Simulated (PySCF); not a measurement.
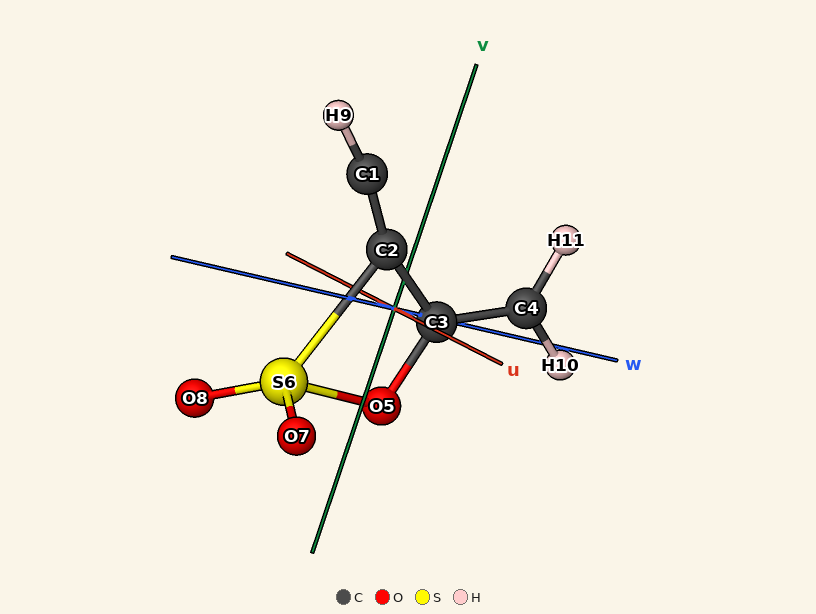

The lines u, v and w are the principal axes of the g tensor. State: neutral, doublet. The computed structure is the end point of a GFN2-xTB optimisation. No frequency run is at hand to confirm it as a minimum. Method: UKS B3LYP, pcH-1 on C H O S, non-relativistic, mean-field spin-orbit, GIAO (PySCF 2.14.0).

Question. Along which axis does g lie farthest from the free-electron value?

Answer. Along w (nearly parallel to the O5–S6 bond): the shift is 4969 ppm.

Give the principal values and shifts.

```tsv
axis	g	shift (ppm)
u	1.99923	−3090
v	2.00310	779
w	2.00729	4969
```

Cost: the PySCF run behind this (11 atoms in its input) needed 37 s of wall time on one thread of AMD EPYC 9R45, with a peak memory of 0.94 GiB. The host was shared, so the time is rough.
